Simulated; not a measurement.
**Run report: Sm, atomic calculation**

Atomic samarium (Sm) in the configuration [Xe] 4f6 6s2 (high spin). Computed at this level: scalar-relativistic Kohn-Sham, BLYP, spin-polarised, spherical densities, point nucleus (the in-house radial solver).

Summary:

| quantity | value |
| --- | --- |
| outcome | converged |
| total energy | −10428.2218 hartree |
| kinetic energy | 11148.4105 hartree |
| electron–nucleus energy | −25388.4600 hartree |
| Hartree energy | 4048.1351 hartree |
| exchange–correlation energy | −236.307406 hartree |
| radius at density 0.001 e/bohr³ | 5.26 bohr |
| SCF iterations | 14 |
| hardware | 1 CPU thread, shared host |

The input:
```
Z 62
configuration [Xe] 4f6 6s2
relativity scalar-relativistic
functional b88,lyp
spin polarised
nucleus point
c 137.035999084
```

Energies in input and log are in hartree, lengths in bohr.

Log:
```
1s      1   1.0000       -1715.63620630
2s      1   1.0000        -280.31244642
2p      1   3.0000        -250.04499208
3s      1   1.0000         -61.39738130
3p      1   3.0000         -51.93776714
3d      1   5.0000         -39.12515933
4s      1   1.0000         -12.23274130
4p      1   3.0000          -9.12530149
4d      1   5.0000          -4.76784369
4f      1   6.0000          -0.12397918
5s      1   1.0000          -1.61227987
5p      1   3.0000          -0.86780292
6s      1   1.0000          -0.12953447
1s      2   1.0000       -1715.63616663
2s      2   1.0000        -280.31135549
2p      2   3.0000        -250.04424571
3s      2   1.0000         -61.33059159
3p      2   3.0000         -51.87135818
3d      2   5.0000         -39.07386786
4s      2   1.0000         -12.06185017
4p      2   3.0000          -8.95501376
4d      2   5.0000          -4.59932377
4f      2   0.0000           0.00021755
5s      2   1.0000          -1.51772984
5p      2   3.0000          -0.79728980
6s      2   1.0000          -0.12174323
Etot -10428.22176438403
Ekin 11148.41052184498
Encl -25388.459991290147
Eh 4048.1351105757594
Exc -236.3074055146239
err 1.2864384891795961e-09
it 14
```

Orbitals:

| orbital | occupation | energy (eV) | ⟨r⟩ (bohr) | outer maximum (bohr) |
| --- | --- | --- | --- | --- |
| 1s up | 1 | −46684.8 | 0.02274 | 0.0145 |
| 1s down | 1 | −46684.8 | 0.02274 | 0.0145 |
| 2s up | 1 | −7627.7 | 0.09700 | 0.0821 |
| 2s down | 1 | −7627.7 | 0.09700 | 0.0821 |
| 2p up | 3 | −6804.1 | 0.08546 | 0.0663 |
| 2p down | 3 | −6804.1 | 0.08546 | 0.0663 |
| 3s up | 1 | −1670.7 | 0.2550 | 0.234 |
| 3s down | 1 | −1668.9 | 0.2549 | 0.234 |
| 3p up | 3 | −1413.3 | 0.2534 | 0.229 |
| 3p down | 3 | −1411.5 | 0.2532 | 0.229 |
| 3d up | 5 | −1064.6 | 0.2311 | 0.188 |
| 3d down | 5 | −1063.3 | 0.2308 | 0.188 |
| 4s up | 1 | −332.870 | 0.5793 | 0.539 |
| 4s down | 1 | −328.220 | 0.5792 | 0.539 |
| 4p up | 3 | −248.312 | 0.6135 | 0.563 |
| 4p down | 3 | −243.678 | 0.6135 | 0.563 |
| 4d up | 5 | −129.740 | 0.6710 | 0.588 |
| 4d down | 5 | −125.154 | 0.6717 | 0.587 |
| 5s up | 1 | −43.872 | 1.403 | 1.26 |
| 5s down | 1 | −41.300 | 1.424 | 1.27 |
| 5p up | 3 | −23.614 | 1.652 | 1.43 |
| 5p down | 3 | −21.695 | 1.691 | 1.45 |
| 6s up | 1 | −3.525 | 4.261 | 3.58 |
| 4f up | 6 | −3.374 | 0.9956 | 0.613 |
| 6s down | 1 | −3.313 | 4.387 | 3.69 |

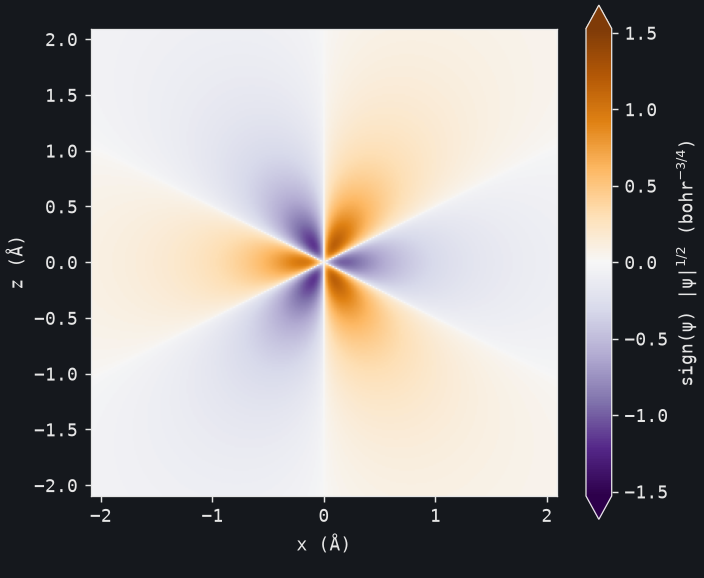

Fig. 1: One occupied orbital of up spin is shown. In the xz plane through the nucleus, the colour gives the signed square root of ψ. (1 bohr = 0.529 Å.) The radial function comes from the spherical calculation and is multiplied by a real spherical harmonic; the overall sign is chosen so that the largest lobe of P(r) is positive; at the scalar-relativistic level it is the large component. It is 4f(xz²) of up spin. It has the nodal plane yz and two cones about z and no radial node. The maximum of P² lies at 0.613 bohr, ⟨r⟩ = 0.996 bohr, 90 % of the charge lies within 1.75 bohr, and the eigenvalue is −3.37 eV, with 6 electrons in the shell for this spin.

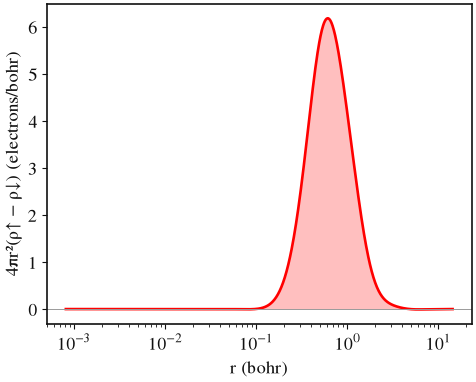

Fig. 2: The radial spin density. The curve integrates to 6 unpaired electrons, held by 4f (+6). Its largest value, 6.18 electrons/bohr, lies near r = 0.61 bohr. Regions of the opposite sign hold 0.023 electrons in all, from the polarisation of filled shells.

Timing: the run behind this took 0.21 s of wall time on one thread (processor not recorded).
